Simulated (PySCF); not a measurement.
**C4H9NSi2 (SMILES C#C[C@H]1C[SiH2]N[SiH2]1): density, localisation and related maps**

The calculation's input:

```
{"job": {"kind": "nmr", "xc": "PBE0", "basis": "pcSseg-1"}, "charge": 0, "multiplicity": 1}
C      2.384329    -2.208796    -0.266458
C      1.716938    -1.223676    -0.127378
C      0.872922    -0.066118     0.016477
C     -0.018496     0.129833    -1.223467
Si    -1.438781     1.305356    -0.768121
N     -1.491434     0.897324     0.918636
Si    -0.256741    -0.132133     1.562739
H      2.982740    -3.062291    -0.382801
H      1.522367     0.811580     0.117027
H     -0.427734    -0.839685    -1.515570
H      0.579436     0.478742    -2.066698
H     -2.711219     0.983572    -1.418669
H     -1.098895     2.721973    -0.955351
H     -2.239899     1.224458     1.502722
H      0.367427     0.470430     2.743755
H     -0.750558    -1.481624     1.851746
```

Run with:

```sh
OMP_NUM_THREADS=1 python probes_run.py task.json out
```

Geometry: GFN2-xTB.

All numbers below come from PySCF 2.14.0, PBE0/pcSseg-1, SCF density, gas phase, non-relativistic.

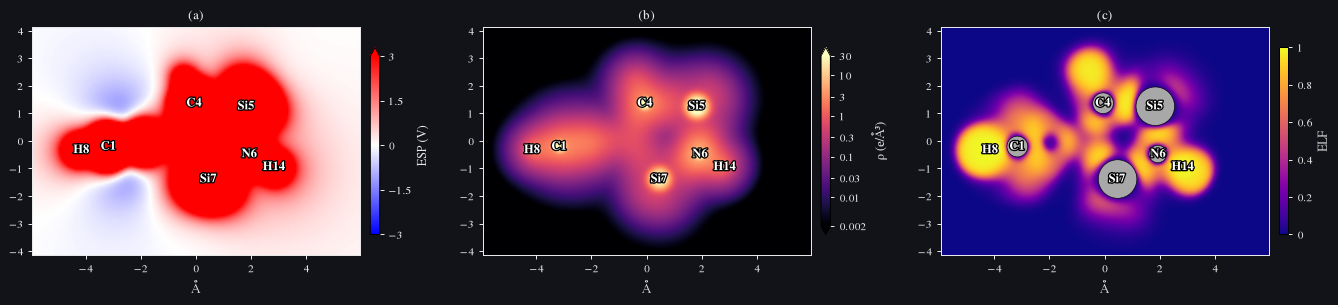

Figure 1. (a) electrostatic potential; (b) electron density; (c) ELF on the plane of atoms C4, Si5 and N6. Grey discs cover the atomic cores in the ELF map.

Question: Read the bonding off the picture.

Answer:
- Atoms in the plane: C, Si, N and H.
- Si–N (1.73 Å): ρ is about 1.1 e/Å³ halfway; the ELF peaks at about 0.90 between the atoms, as expected for a shared but strongly polarised pair.
- C–Si (1.90 Å): the density is about 0.93 e/Å³ at the midpoint; the ELF peaks at about 0.95 between the atoms, as expected for localised, covalent bonding.
- N–H (1.00 Å): the density is about 2.8 e/Å³ at the midpoint; the ELF climbs to about 1 towards the hydrogen, as it does in any bond to H: an ordinary covalent bond to hydrogen.
- C–H (1.05 Å): the density is about 2.1 e/Å³ at the midpoint; the ELF climbs to about 1 towards the hydrogen (an ordinary covalent bond to hydrogen).
- In this plane, outside the dense part of the molecule, the potential is most negative (−1.1 V) near C1.

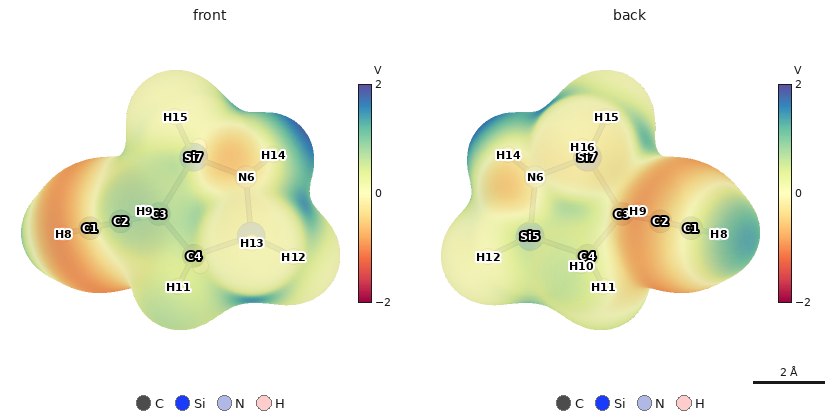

Figure 2. The electrostatic potential painted on the density surface at 0.002 e/bohr³, seen from the front and from behind; the colour scale runs from red (negative) to blue (positive).

Question: Where is the surface potential most negative and most positive?

Answer: The most negative region (about −1.0 V, or −23 kcal/mol for a unit charge) lies over C1 and C2, the most positive (about +1.7 V, or +39 kcal/mol for a unit charge) over H14.

The PBE0/pcSseg-1 NMR shielding run behind this (16 atoms in its input) needed 40 s on one thread of Arm Neoverse V1, with a peak memory of 0.82 GiB. The host was shared with other jobs.
